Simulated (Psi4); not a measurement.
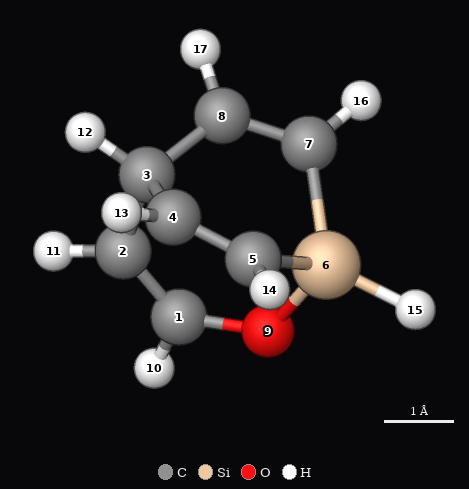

Figure 1. The input geometry (ball-and-stick view, seen at a tilt; atoms are numbered from 1 in the order of the input). Bond lengths as drawn: C–C 1.33 to 1.52 Å, C–H 1.08 to 1.09 Å, C–O 1.35 Å, C–Si 1.88 Å, H–Si 1.45 Å and O–Si 1.65 Å.

Field calculation of C7H8OSi (part 1 of 2)

System: C7H8OSi.
Method: DLPNO-CCSD(T)/cc-pVDZ, RHF, in an applied electric field (Psi4 1.11).

The geometry comes from this level: GFN2-xTB.

### Input file (input.inp)
```
memory 3300 MB

molecule geom {
  C
  C 1 R2
  C 2 R3 1 A3
  C 3 R4 2 A4 1 D4
  C 4 R5 3 A5 2 D5
  Si 5 R6 4 A6 3 D6
  C 6 R7 5 A7 4 D7
  C 7 R8 6 A8 5 D8
  O 1 R9 2 A9 3 D9
  H 1 R10 2 A10 3 D10
  H 2 R11 1 A11 10 D11
  H 3 R12 4 A12 5 D12
  H 4 R13 5 A13 6 D13
  H 5 R14 4 A14 13 D14
  H 6 R15 9 A15 1 D15
  H 7 R16 8 A16 3 D16
  H 8 R17 7 A17 16 D17

  R2 = 1.327403
  R3 = 1.520335
  A3 = 126.79436
  R4 = 1.510288
  A4 = 108.86466
  D4 = -62.05503
  R5 = 1.327947
  A5 = 122.07367
  D5 = 74.29426
  R6 = 1.880731
  A6 = 113.53347
  D6 = -2.88417
  R7 = 1.880731
  A7 = 99.11649
  D7 = 43.55188
  R8 = 1.327947
  A8 = 113.53347
  D8 = -43.55188
  R9 = 1.347441
  A9 = 127.91098
  D9 = 0.0
  R10 = 1.084987
  A10 = 120.38504
  D10 = 180.0
  R11 = 1.079135
  A11 = 117.14516
  D11 = 0.0
  R12 = 1.093493
  A12 = 108.88361
  D12 = -168.46928
  R13 = 1.083768
  A13 = 122.21198
  D13 = 175.78852
  R14 = 1.079513
  A14 = 120.37433
  D14 = -0.85986
  R15 = 1.446824
  A15 = 101.07366
  D15 = 180.0
  R16 = 1.079513
  A16 = 120.37433
  D16 = 179.53256
  R17 = 1.083768
  A17 = 122.21198
  D17 = 0.85986
  symmetry c1
  no_reorient
  no_com
}

set basis cc-pVDZ
set reference rhf
set freeze_core true
set pno_convergence tight
set scf_type df
set perturb_h true
set perturb_with dipole
set perturb_dipole [-0.0, -0.002, -0.0]

e_tot = energy("dlpno-ccsd(t)")
```

Hardware: 1 thread of Intel Xeon (Granite Rapids), 128 GiB of memory available, shared host.

Launch command:
```bash
psi4 -n 1 input.inp input.out
```

### Log
```
Psi4 1.11 release

   => Loading Basis Set <=

    Name: CC-PVDZ
    Role: ORBITAL
    Keyword: BASIS

         ---------------------------------------------------------
                                   SCF
                              RHF Reference
                        1 Threads,   3147 MiB Core
         ---------------------------------------------------------

  ==> Geometry <==

    Molecular point group: c1
    Full point group: C1

    Geometry (in Angstrom), charge = 0, multiplicity = 1:

       Center              X                  Y                   Z               Mass
    ------------   -----------------  -----------------  -----------------  -----------------
         C           -0.000000168677     1.708350800888    -0.738765018977    12.000000000000
         C           -0.000000168677     1.708350800888     0.588637981023    12.000000000000
         C           -0.000000168677     0.490881230122     1.499234684555    12.000000000000
         C           -1.262519890858    -0.301303141618     1.255395156955    12.000000000000
         C           -1.431359905669    -1.041148101981     0.165640267618    12.000000000000
         SI           0.000000160435    -0.926633245192    -1.048955880530    27.976926534650
         C            1.431360105490    -1.041148234853     0.165640397744    12.000000000000
         C            1.262520060287    -0.301303258817     1.255395271732    12.000000000000
         O           -0.000000168677     0.645265192631    -1.566681825183    15.994914619570
         H           -0.000000168677     2.644310242447    -1.287560713134     1.007825032230
         H           -0.000000168677     2.668622827258     1.080989464818     1.007825032230
         H           -0.000000108566     0.847404945177     2.532974391470     1.007825032230
         H           -2.028919615518    -0.210158346395     2.016234933891     1.007825032230
         H           -2.348369590485    -1.590629888972     0.015602536070     1.007825032230
         H            0.000000026250    -1.634764019443    -2.310641456866     1.007825032230
         H            2.348369753201    -1.590630106444     0.015602749246     1.007825032230
         H            2.028919724491    -0.210158534218     2.016235118027     1.007825032230

  Running in c1 symmetry.

  Rotational constants: A =      0.06538  B =      0.06030  C =      0.05207 [cm^-1]
  Rotational constants: A =   1959.96774  B =   1807.73386  C =   1561.07978 [MHz]
  Nuclear repulsion =  520.891043434285166

  Charge       = 0
  Multiplicity = 1
  Electrons    = 72
  Nalpha       = 36
  Nbeta        = 36

  ==> Algorithm <==

  SCF Algorithm Type is DF.
  DIIS enabled.
  MOM disabled.
  Fractional occupation disabled.
  Guess Type is SAD.
  Energy threshold   = 1.00e-08
  Density threshold  = 1.00e-08
  Integral threshold = 1.00e-12

  ==> Primary Basis <==

  Basis Set: CC-PVDZ
    Blend: CC-PVDZ
    Number of shells: 80
    Number of basis functions: 170
    Number of Cartesian functions: 179
    Spherical Harmonics?: true
    Max angular momentum: 2

   => Loading Basis Set <=

    Name: (CC-PVDZ AUX)
    Role: JKFIT
    Keyword: DF_BASIS_SCF

  ==> Integral Setup <==

  DFHelper Memory: AOs need 0.193 GiB; user supplied 2.305 GiB.
  SCF_SUBTYPE=INCORE selected. In-core MEM_DF algorithm will be used.
  Using in-core AOs.

  ==> MemDFJK: Density-Fitted J/K Matrices <==

    J tasked:                   Yes
    K tasked:                   Yes
    wK tasked:                   No
    Memory [MiB]:              2360
    Algorithm:                 Core
    Schwarz Cutoff:           1E-12
    Mask sparsity (%):       0.6920
    Fitting Condition:        1E-10

   => Auxiliary Basis Set <=

  Basis Set: (CC-PVDZ AUX)
    Blend: CC-PVDZ-JKFIT
    Number of shells: 300
    Number of basis functions: 856
    Number of Cartesian functions: 978
    Spherical Harmonics?: true
    Max angular momentum: 3

  Perturbing V by -0.002000 mu(y).
  Minimum eigenvalue in the overlap matrix is 1.2246555981E-03.
  Reciprocal condition number of the overlap matrix is 1.8905919478E-04.
    Using symmetric orthogonalization.

  ==> Pre-Iterations <==

  SCF Guess: Superposition of Atomic Densities via on-the-fly atomic UHF (no occupation information).

   -------------------------
    Irrep   Nso     Nmo
   -------------------------
     A        170     170
   -------------------------
    Total     170     170
   -------------------------

  ==> Iterations <==

                           Total Energy        Delta E     RMS |[F,P]|

   @DF-RHF iter SAD:  -633.05232089054482   -6.33052e+02   0.00000e+00
   @DF-RHF iter   1:  -633.33172740935288   -2.79407e-01   3.12874e-03 ADIIS/DIIS
   @DF-RHF iter   2:  -633.48245681422827   -1.50729e-01   1.45671e-03 ADIIS/DIIS
   @DF-RHF iter   3:  -633.51284005333844   -3.03832e-02   3.20028e-04 ADIIS/DIIS
   @DF-RHF iter   4:  -633.51534605874792   -2.50601e-03   7.92922e-05 DIIS
   @DF-RHF iter   5:  -633.51548087872663   -1.34820e-04   2.89361e-05 DIIS
   @DF-RHF iter   6:  -633.51550004527724   -1.91666e-05   8.37296e-06 DIIS
   @DF-RHF iter   7:  -633.51550282480537   -2.77953e-06   3.12322e-06 DIIS
   @DF-RHF iter   8:  -633.51550323984486   -4.15039e-07   1.33223e-06 DIIS
   @DF-RHF iter   9:  -633.51550334423462   -1.04390e-07   5.74388e-07 DIIS
   @DF-RHF iter  10:  -633.51550336034813   -1.61135e-08   2.18604e-07 DIIS
   @DF-RHF iter  11:  -633.51550336284117   -2.49304e-09   6.05940e-08 DIIS
   @DF-RHF iter  12:  -633.51550336297566   -1.34492e-10   2.28563e-08 DIIS
   @DF-RHF iter  13:  -633.51550336299294   -1.72804e-11   5.70552e-09 DIIS
  Energy and wave function converged.

  ==> Post-Iterations <==

    Orbital Energies [Eh]
    ---------------------

    Doubly Occupied:

       1A    -68.804379     2A    -20.558063     3A    -11.287116
       4A    -11.247690     5A    -11.247454     6A    -11.246579
       7A    -11.217211     8A    -11.210746     9A    -11.210742
      10A     -6.150583    11A     -4.258058    12A     -4.256614
      13A     -4.256003    14A     -1.381144    15A     -1.130278
      16A     -1.023156    17A     -1.022869    18A     -0.923559
      19A     -0.827757    20A     -0.774228    21A     -0.715133
      22A     -0.699457    23A     -0.675914    24A     -0.638332
      25A     -0.614624    26A     -0.591368    27A     -0.569473
      28A     -0.556635    29A     -0.538113    30A     -0.516440
      31A     -0.491802    32A     -0.458716    33A     -0.426794
      34A     -0.374114    35A     -0.361029    36A     -0.314666

    Virtual:

      37A      0.107801    38A      0.166564    39A      0.168385
      40A      0.184159    41A      0.217091    42A      0.217300
      43A      0.222081    44A      0.233539    45A      0.239507
      46A      0.265181    47A      0.285525    48A      0.286750
      49A      0.297725    50A      0.327009    51A      0.368717
      52A      0.408438    53A      0.447506    54A      0.466215
      55A      0.487706    56A      0.489078    57A      0.507643
      58A      0.526794    59A      0.558777    60A      0.566276
      61A      0.572617    62A      0.580384    63A      0.586684
      64A      0.654868    65A      0.664258    66A      0.674183
      67A      0.696759    68A      0.728359    69A      0.740418
      70A      0.750707    71A      0.751478    72A      0.783872
      73A      0.793255    74A      0.813228    75A      0.821122
      76A      0.830251    77A      0.833099    78A      0.867517
      79A      0.869631    80A      0.890128    81A      0.900437
      82A      0.911282    83A      0.921845    84A      0.949424
      85A      0.950530    86A      0.990001    87A      1.015426
      88A      1.016631    89A      1.047622    90A      1.050659
      91A      1.061898    92A      1.065196    93A      1.139328
      94A      1.215381    95A      1.229329    96A      1.236585
      97A      1.246978    98A      1.280594    99A      1.292236
     100A      1.300929   101A      1.337214   102A      1.342739
     103A      1.407244   104A      1.430821   105A      1.447004
     106A      1.460540   107A      1.516603   108A      1.519602
     109A      1.520960   110A      1.620770   111A      1.622438
     112A      1.663072   113A      1.666492   114A      1.709603
     115A      1.743211   116A      1.755192   117A      1.767731
     118A      1.768668   119A      1.789186   120A      1.790431
     121A      1.827489   122A      1.837744   123A      1.872643
     124A      1.891685   125A      1.916305   126A      1.929068
     127A      1.934572   128A      1.955907   129A      1.978772
     130A      1.992669   131A      2.028603   132A      2.055589
     133A      2.067896   134A      2.076901   135A      2.087804
     136A      2.108323   137A      2.138221   138A      2.141716
     139A      2.180499   140A      2.256316   141A      2.269335
     142A      2.278418   143A      2.286246   144A      2.313879
     145A      2.325067   146A      2.339368   147A      2.359740
     148A      2.378106   149A      2.425768   150A      2.437697
     151A      2.456936   152A      2.531644   153A      2.598365
     154A      2.655537   155A      2.708145   156A      2.789212
     157A      2.803702   158A      2.838336   159A      2.869520
     160A      2.882665   161A      2.904054   162A      2.953308
     163A      3.100467   164A      3.108875   165A      3.157057
     166A      3.323774   167A      3.378456   168A      3.482293
     169A      3.661410   170A      3.786979

    Final Occupation by Irrep:
              A
    DOCC [    36 ]
    NA   [    36 ]
    NB   [    36 ]

  @DF-RHF Final Energy:  -633.51550336299294

   => Energetics <=

    Nuclear Repulsion Energy =            520.8910434342851659
    One-Electron Energy =               -1903.6594175079526394
    Two-Electron Energy =                 749.2528707106745287
    Total Energy =                       -633.5155033629929449

Computation Completed

Properties will be evaluated at   0.000000,   0.000000,   0.000000 [a0]

Properties computed using the SCF density matrix

 Multipole Moments:

 ------------------------------------------------------------------------------------
     Multipole            Electronic (a.u.)      Nuclear  (a.u.)        Total (a.u.)
 ------------------------------------------------------------------------------------

 L = 1.  Multiply by 2.5417464519 to convert [e a0] to [Debye]
 Dipole X            :          0.0000006           -0.0000001            0.0000004
 Dipole Y            :         -0.7638241            0.8491178            0.0852938
 Dipole Z            :         -3.2312891            3.7939512            0.5626621
 Magnitude           :                                                    0.5690902

 ------------------------------------------------------------------------------------

	total time  =          4 seconds =       0.07 minutes

  //>>>>>>>>>>>>>>>>>>>>>>>>>>>>>>>>>>>//
  //           DLPNO-CCSD(T)           //
  //<<<<<<<<<<<<<<<<<<<<<<<<<<<<<<<<<<<//

   => Loading Basis Set <=

    Name: (CC-PVDZ AUX)
    Role: RIFIT
    Keyword: DF_BASIS_CC

   --------------------------------------------
                    DLPNO-CCSD
   --------------------------------------------

  DLPNO convergence set to TIGHT.

  Detailed DLPNO thresholds and cutoffs:
    T_CUT_PNO        = 1.0000e-07
    T_DIAG_SCALE     = 3.0000e-02
    T_CORE_SCALE     = 1.0000e-02
    T_CUT_TRACE      = 9.9900e-01
    T_CUT_ENERGY     = 9.9700e-01
    T_CUT_PAIRS      = 1.0000e-05
    T_CUT_PAIRS_MP2  = 1.0000e-06
    T_CUT_PRE        = 1.0000e-07
    T_CUT_DO_PRE     = 3.0000e-02
    T_CUT_MKN        = 1.0000e-03
    T_CUT_PNO_MP2    = 1.0000e-09
    T_CUT_TRACE_MP2  = 9.9990e-01
    T_CUT_ENERGY_MP2 = 9.9900e-01
    T_CUT_DO         = 5.0000e-03
    T_CUT_DO_IJ      = 1.0000e-05
    T_CUT_DO_UV      = 1.0000e-05
    T_CUT_CLMO       = 1.0000e-04
    T_CUT_CPAO       = 1.0000e-04
    S_CUT            = 1.0000e-08
    F_CUT            = 1.0000e-05
    INTS_TOL (AO)    = 1.0000e-10
    MIN_PNOS         =      5

  ==> Basis Set Information <==

   ----------------------------------------------
      NBF   NFRZC   NACT   NDOCC   NVIR   NAUX
   ----------------------------------------------
      170     13     23      36     134    636
   ----------------------------------------------

  ==> Boys Localizer <==

    Convergence =   1.000E-12
    Maxiter     =        1000

    Iteration                   Metric       Residual
    @Boys    0   4.5043490963086420E+01              -
    @Boys    1   2.5201009950009365E+02   4.594817E+00
    @Boys    2   3.1393809191569574E+02   2.457362E-01
    @Boys    3   3.2023168636761466E+02   2.004725E-02
    @Boys    4   3.2034564560169713E+02   3.558650E-04
    @Boys    5   3.2034957172142310E+02   1.225589E-05
    @Boys    6   3.2035030463776144E+02   2.287864E-06
    @Boys    7   3.2035039805394342E+02   2.916063E-07
    @Boys    8   3.2035042616939143E+02   8.776467E-08
    @Boys    9   3.2035043618816496E+02   3.127442E-08
    @Boys   10   3.2035043885751560E+02   8.332596E-09
    @Boys   11   3.2035044070461845E+02   5.765882E-09
    @Boys   12   3.2035044224484386E+02   4.807939E-09
    @Boys   13   3.2035044344196683E+02   3.736917E-09
    @Boys   14   3.2035044410560351E+02   2.071596E-09
    @Boys   15   3.2035044458206278E+02   1.487306E-09
    @Boys   16   3.2035044491632243E+02   1.043419E-09
    @Boys   17   3.2035044520485968E+02   9.006925E-10
    @Boys   18   3.2035044539193973E+02   5.839856E-10
    @Boys   19   3.2035044551870647E+02   3.957127E-10
    @Boys   20   3.2035044558685274E+02   2.127242E-10
    @Boys   21   3.2035044564779639E+02   1.902406E-10
    @Boys   22   3.2035044567706353E+02   9.135977E-11
    @Boys   23   3.2035044569591071E+02   5.883299E-11
    @Boys   24   3.2035044571303615E+02   5.345847E-11
    @Boys   25   3.2035044572383634E+02   3.371368E-11
    @Boys   26   3.2035044573613527E+02   3.839210E-11
    @Boys   27   3.2035044574286729E+02   2.101456E-11
    @Boys   28   3.2035044574741607E+02   1.419939E-11
    @Boys   29   3.2035044575150937E+02   1.277755E-11
    @Boys   30   3.2035044575342573E+02   5.982081E-12
    @Boys   31   3.2035044575466560E+02   3.870351E-12
    @Boys   32   3.2035044575568884E+02   3.194122E-12
    @Boys   33   3.2035044575623419E+02   1.702372E-12
    @Boys   34   3.2035044575655525E+02   1.002189E-12
    @Boys   35   3.2035044575690313E+02   1.085941E-12
    @Boys   36   3.2035044575709526E+02   5.997518E-13

    Boys Localizer converged.

  ==> Crude Prescreening (Determines Semicanonical-MP2 Pairs) <==

    T_CUT_MKN set to 1.000e-01
    T_CUT_DO  set to 1.000e-02

  ==> Forming Local MO Domains <==

    Auxiliary BFs per Local MO:
      Average =   96 AUX BFs (1 atoms)
      Min     =   56 AUX BFs (1 atoms)
      Max     =  132 AUX BFs (2 atoms)

    Projected AOs per Local MO:
      Average =  135 PAOs (11 atoms)
      Min     =   79 PAOs (6 atoms)
      Max     =  165 PAOs (16 atoms)

    Local MOs per Local MO:
      Average =   23 LMOs
      Min     =   23 LMOs
      Max     =   23 LMOs

    Screened 0 of 529 LMO pairs (0.00 %)
             0 pairs met overlap criteria
             23 pairs met energy criteria

    Screened LMO pair energy =  0.000000000000

  ==> Merging LMO Domains into LMO Pair Domains <==

    Auxiliary BFs per Local MO pair:
      Average =  175 AUX BFs (3 atoms)
      Min     =   56 AUX BFs (1 atoms)
      Max     =  244 AUX BFs (4 atoms)
```

Timing: the Psi4 run behind this (17 atoms in its input) took 33 min on one thread of Intel Xeon 6975P-C (Granite Rapids). The machine was shared with other jobs.
